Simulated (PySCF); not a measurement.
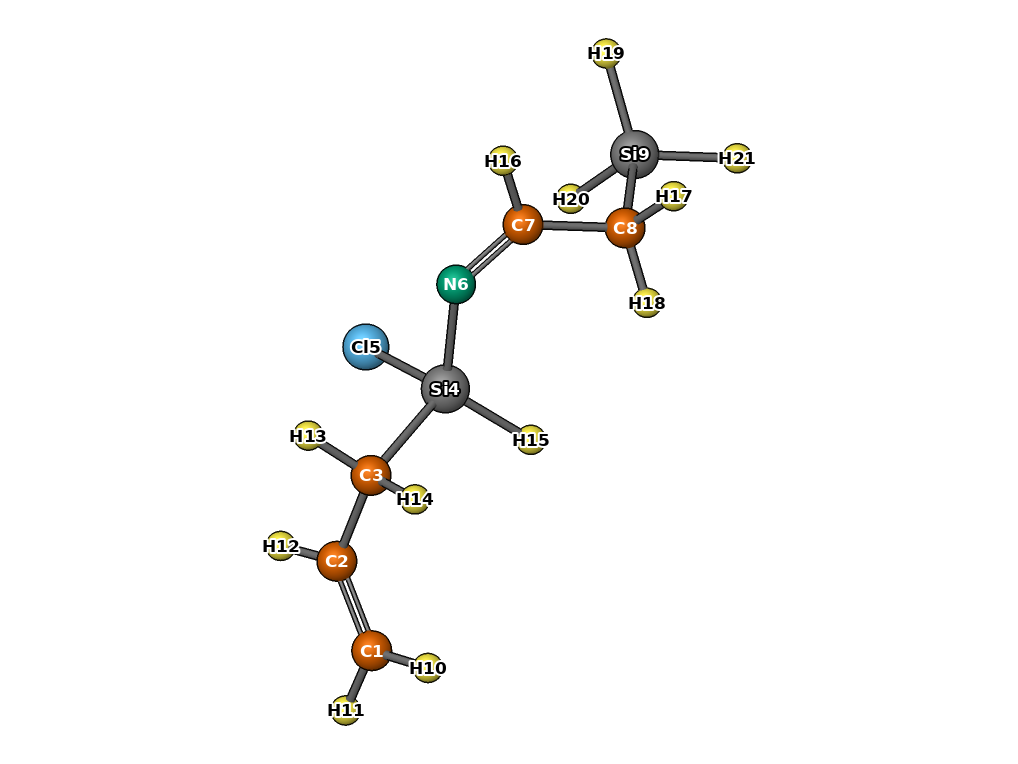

The questions are on isotropic NMR shieldings of the H atoms. Computed geometry: GFN2-xTB optimisation. No frequency run is at hand to confirm it as a minimum. Method: GIAO PBE0/pcSseg-1 NMR shielding, non-relativistic, gas phase (PySCF 2.14.0).

Give the isotropic NMR shieldings of the H atoms atom by atom.

| atom | σ (ppm) |
| --- | --- |
| H10 | 26.42 |
| H11 | 26.44 |
| H12 | 25.41 |
| H13 | 29.39 |
| H14 | 29.88 |
| H15 | 25.95 |
| H16 | 23.08 |
| H17 | 29.51 |
| H18 | 29.57 |
| H19 | 27.72 |
| H20 | 27.77 |
| H21 | 27.73 |

The geometry is semi-empirical. Around Si such bond lengths and angles can be off by a tenth of an ångström or more and by several degrees, and values that hang on the shape move with them.

Time and hardware: the PBE0/pcSseg-1 NMR shielding run behind this (21 atoms in its input) took 2.6 min of wall time on one thread of Intel Xeon at 2.5 GHz, with a peak memory of 1.1 GiB. The host was shared with other jobs, which can slow a run.
